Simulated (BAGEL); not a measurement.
**CH7GaSi (SMILES [CH3][GaH][SiH3]): B3LYP/6-31G(d) (density fitting with cc-pvqz-jkfit, spherical functions)**

Aim: the energy change on altering one bond length of CH7GaSi at B3LYP/6-31G* (density fitting with cc-pvqz-jkfit, spherical functions), from 2 runs. 

Program for the calculation: BAGEL 1.2.2.

3 further runs of the same task are left out: 3 that didn't finish.

### 1 The system as given

CH7GaSi: 10 atoms, total charge 0, spin state singlet. As SMILES, `[CH3][GaH][SiH3]`. Geometry: relaxed at PBE0-D4/def2-TZVP.

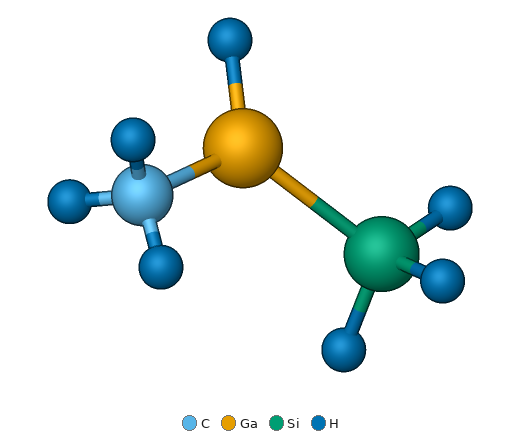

Viewed from a chosen angle; carbon blue, gallium amber, silicon teal, hydrogen blue.

### 2 A single-point energy at B3LYP/6-31G(d) (density fitting with cc-pvqz-jkfit, spherical functions)

Contents of job.json:

```json
{ "bagel": [

{
  "title": "molecule",
  "basis": "6-31gs.json",
  "df_basis": "cc-pvqz-jkfit",
  "angstrom": "true",
  "geometry": [
    { "atom": "C", "xyz": [   -1.123300,    1.394100,   -0.619200 ] },
    { "atom": "Ga", "xyz": [    0.561500,    0.659300,    0.093300 ] },
    { "atom": "Si", "xyz": [    0.786700,   -1.705300,    0.550700 ] },
    { "atom": "H", "xyz": [   -1.924300,    0.656600,   -0.670400 ] },
    { "atom": "H", "xyz": [   -0.947000,    1.785400,   -1.626000 ] },
    { "atom": "H", "xyz": [   -1.454200,    2.236500,   -0.005700 ] },
    { "atom": "H", "xyz": [    1.759600,    1.654600,    0.346000 ] },
    { "atom": "H", "xyz": [    0.531000,   -2.496200,   -0.688800 ] },
    { "atom": "H", "xyz": [    2.125000,   -2.100900,    1.069700 ] },
    { "atom": "H", "xyz": [   -0.231700,   -2.135100,    1.553300 ] }
  ]
},
{
  "title": "ks",
  "xc_func": "b3lyp"
},
{
  "title": "print",
  "file": "orbitals.molden",
  "orbitals": "true"
}

]}
```

The basis set 6-31G* is read from a file made from the Basis Set Exchange's data (not shown).

Command:

```bash
$ BAGEL_NUM_THREADS=1 BAGEL job.json > job.out
```

Log:

```text
* using 1 threads per process

  ===============================================================
  ===============================================================

  *** Geometry ***

  { "atom" : "C", "xyz" : [     -2.122729,      2.634467,     -1.170118 ] },
  { "atom" : "Ga", "xyz" : [      1.061081,      1.245896,      0.176311 ] },
  { "atom" : "Si", "xyz" : [      1.486648,     -3.222550,      1.040672 ] },
  { "atom" : "H", "xyz" : [     -3.636400,      1.240794,     -1.266872 ] },
  { "atom" : "H", "xyz" : [     -1.789571,      3.373917,     -3.072695 ] },
  { "atom" : "H", "xyz" : [     -2.748040,      4.226372,     -0.010771 ] },
  { "atom" : "H", "xyz" : [      3.325162,      3.126741,      0.653845 ] },
  { "atom" : "H", "xyz" : [      1.003445,     -4.717134,     -1.301643 ] },
  { "atom" : "H", "xyz" : [      4.015668,     -3.970126,      2.021440 ] },
  { "atom" : "H", "xyz" : [     -0.437850,     -4.034754,      2.935312 ] },

  Number of auxiliary basis functions:      829

  Since a DF basis is specified, we compute 2- and 3-index integrals:
    o Being stored without compression. Storage requirement is 0.040 GB

  Number of basis functions:       78
  Number of electrons      :       58

    * METHOD: MOLECULE                             1.17

  *** Kohn-Sham DFT ***

    * Removing 16874 points whose weight is below 1.00e-10
    * Grid points: 132186

  === Nuclear Repulsion ===
   238.5830285650

       - DIIS with orbital gradients will be used.

  === KS iteration (b3lyp / 6-31gs.json) ===
      0      -2172.47395490          0.08222810           0.83
      1      -2004.79364764          0.18949486           0.77
      2      -2099.24245592          0.13257231           0.74
      3      -2213.05699611          0.11144893           0.74
      4      -2222.96782409          0.13052926           0.76
      5      -2191.82963224          0.14470312           0.81
      6      -2251.85107006          0.11303603           0.74
      7      -2242.95546665          0.09878449           0.97
      8      -2242.29430052          0.09146271           0.75
      9      -2226.03145140          0.09753369           0.78
     10      -2256.15828332          0.02616669           0.86
     11      -2256.31229272          0.01430249           0.80
     12      -2256.37822703          0.00694094           0.80
     13      -2256.41657891          0.00253881           0.79
     14      -2256.42167504          0.00047790           0.78
     15      -2256.42180348          0.00007473           0.75
     16      -2256.42180634          0.00002009           0.78
     17      -2256.42180661          0.00000426           0.76
     18      -2256.42180662          0.00000126           0.76
     19      -2256.42180662          0.00000027           0.78
     20      -2256.42180662          0.00000016           0.80
     21      -2256.42180662          0.00000003           0.74
     22      -2256.42180662          0.00000001           0.72
    * SCF iteration converged.

    * Permanent dipole moment:
           (    0.257689,    -0.245776,     0.132023) a.u.

    * METHOD: KS                                  19.22

    * METHOD: PRINT                                0.01

  ===============================================================
```

Run time: 21 s. Hardware: 1 thread of Intel Xeon Platinum 8259CL at 2.50GHz (Skylake/Cascade Lake), shared host; peak memory 0.55 GiB.

### 3 The distorted shape

Contents of input.json:

```json
{ "bagel" : [

{
  "title" : "molecule",
  "basis" : "6-31gs.json",
  "df_basis" : "cc-pvqz-jkfit",
  "angstrom" : true,
  "geometry" : [
    { "atom" : "C", "xyz" : [      -1.024034,       1.141391,      -0.803242 ] },
    { "atom" : "Ga", "xyz" : [       0.660766,       0.406591,      -0.090742 ] },
    { "atom" : "Si", "xyz" : [       0.885966,      -1.958009,       0.366658 ] },
    { "atom" : "H", "xyz" : [      -1.825034,       0.403891,      -0.854442 ] },
    { "atom" : "H", "xyz" : [      -0.847734,       1.532691,      -1.810042 ] },
    { "atom" : "H", "xyz" : [      -1.454200,       2.236500,      -0.005700 ] },
    { "atom" : "H", "xyz" : [       1.858866,       1.401891,       0.161958 ] },
    { "atom" : "H", "xyz" : [       0.630266,      -2.748909,      -0.872842 ] },
    { "atom" : "H", "xyz" : [       2.224266,      -2.353609,       0.885658 ] },
    { "atom" : "H", "xyz" : [      -0.132434,      -2.387809,       1.369258 ] }
  ]
},

{ "title" : "ks", "xc_func" : "b3lyp" },

{ "title" : "print", "file" : "orbitals.molden", "orbitals" : true }

]}
```

The basis set 6-31G* is read from a file made from the Basis Set Exchange's data (not shown).

Command:

```bash
$ BAGEL_NUM_THREADS=1 BAGEL input.json > input.out
```

Log:

```text
* using 1 threads per process

  ===============================================================
  ===============================================================

  *** Geometry ***

  { "atom" : "C", "xyz" : [     -1.935144,      2.156916,     -1.517907 ] },
  { "atom" : "Ga", "xyz" : [      1.248667,      0.768346,     -0.171478 ] },
  { "atom" : "Si", "xyz" : [      1.674233,     -3.700101,      0.692883 ] },
  { "atom" : "H", "xyz" : [     -3.448814,      0.763243,     -1.614661 ] },
  { "atom" : "H", "xyz" : [     -1.601985,      2.896366,     -3.420484 ] },
  { "atom" : "H", "xyz" : [     -2.748040,      4.226372,     -0.010771 ] },
  { "atom" : "H", "xyz" : [      3.512748,      2.649190,      0.306056 ] },
  { "atom" : "H", "xyz" : [      1.191030,     -5.194685,     -1.649432 ] },
  { "atom" : "H", "xyz" : [      4.203254,     -4.447676,      1.673651 ] },
  { "atom" : "H", "xyz" : [     -0.250264,     -4.512305,      2.587523 ] },

  Number of auxiliary basis functions:      829

  Since a DF basis is specified, we compute 2- and 3-index integrals:
    o Being stored without compression. Storage requirement is 0.040 GB

  Number of basis functions:       78
  Number of electrons      :       58

    * METHOD: MOLECULE                             1.17

  *** Kohn-Sham DFT ***

    * Removing 16492 points whose weight is below 1.00e-10
    * Grid points: 132568

  === Nuclear Repulsion ===
   237.1868728832

       - DIIS with orbital gradients will be used.

  === KS iteration (b3lyp / 6-31gs.json) ===
      0      -2172.80147823          0.08186304           0.81
      1      -2005.39747554          0.18909418           0.79
      2      -2099.55186442          0.13248826           0.75
      3      -2213.54546898          0.11078492           0.76
      4      -2224.22668159          0.12195394           0.81
      5      -2191.11175563          0.14713830           0.78
      6      -2247.26240011          0.17550562           0.79
      7      -2250.61545942          0.11606607           0.78
      8      -2241.81284316          0.09379919           0.79
      9      -2226.97841336          0.10288406           0.76
     10      -2255.62455560          0.04120728           0.76
     11      -2256.33755364          0.01181887           0.78
     12      -2256.35640607          0.00748430           0.84
     13      -2256.38285913          0.00204723           0.76
     14      -2256.38552629          0.00078628           0.76
     15      -2256.38590993          0.00015190           0.75
     16      -2256.38592165          0.00002035           0.75
     17      -2256.38592183          0.00000789           0.77
     18      -2256.38592188          0.00000317           0.75
     19      -2256.38592188          0.00000119           0.78
     20      -2256.38592188          0.00000034           0.79
     21      -2256.38592188          0.00000006           0.78
     22      -2256.38592188          0.00000002           0.81
     23      -2256.38592188          0.00000000           0.81
    * SCF iteration converged.

    * Permanent dipole moment:
           (    0.211482,    -0.141698,     0.186358) a.u.

    * METHOD: KS                                  19.88

    * METHOD: PRINT                                0.02

  ===============================================================
```

It took 21 s on 1 thread of Intel Xeon Platinum 8259CL at 2.50GHz (Skylake/Cascade Lake), shared host; peak memory 0.55 GiB.

### 4 Outcome

Level: B3LYP/6-31G* (density fitting with cc-pvqz-jkfit, spherical functions).

```
                                                         quantity           value
                                        first shape: total energy  -2256.42181 Eh
                                       first shape: dipole moment          0.97 D
                                         first shape: HOMO energy        -7.01 eV
                                         first shape: LUMO energy        -1.89 eV
                                       first shape: HOMO–LUMO gap         5.12 eV
                                    distorted shape: total energy  -2256.38592 Eh
                                   distorted shape: dipole moment          0.80 D
                                     distorted shape: HOMO energy        -7.04 eV
                                     distorted shape: LUMO energy        -1.93 eV
                                   distorted shape: HOMO–LUMO gap         5.11 eV
energy change with the C1–H6 bond stretched from 1.093 to 1.421 Å        0.976 eV
```

**Reading.** With the C1–H6 bond stretched from 1.093 to 1.421 Å the energy rises by 0.98 eV (94.2 kJ/mol). The first shape isn't relaxed at this level, so the change isn't measured from a minimum.
